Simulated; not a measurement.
# 1T-CaF₂ bilayer: electron bands

1T-CaF₂ bilayer, with a = 3.724 Å in the plane. These bands were computed with PBE (a plane-wave cutoff of 420 eV and 18 × 18 × 1 k-points). Zero is the top of the valence band.

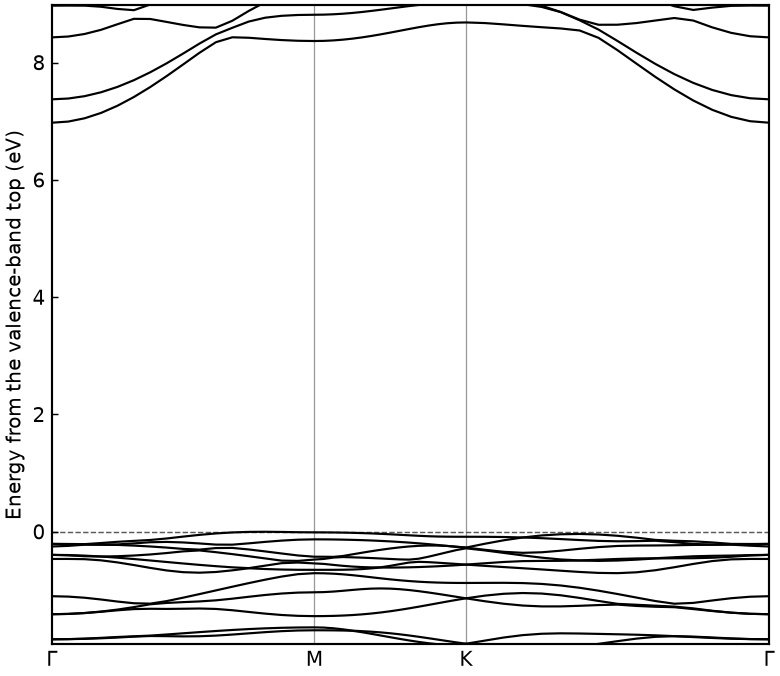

Along this path the valence-band top lies between M and Γ (about 19 % of the way from M) and the conduction-band bottom at Γ. That makes an indirect gap of 6.98 eV. Vertical transitions start at 7.18 eV, at Γ. The uppermost set of filled bands, nine in number, spans 1.4 eV on these lines. Gaps from PBE tend to fall short of measured ones, often by a third or more.

| point | highest filled (eV) | lowest empty (eV) | difference (eV) |
| --- | --- | --- | --- |
| Γ | −0.21 | 6.98 | 7.18 |
| M | −0.01 | 8.37 | 8.38 |
| K | −0.09 | 8.68 | 8.77 |

The run (SCF, bands and DOS, PBE-D4, CaF2, 6 atoms, k-mesh 18×18×1, cutoff 420 eV) took 15 s on 4 threads of Intel Xeon Platinum 8488C (Sapphire Rapids), shared host.
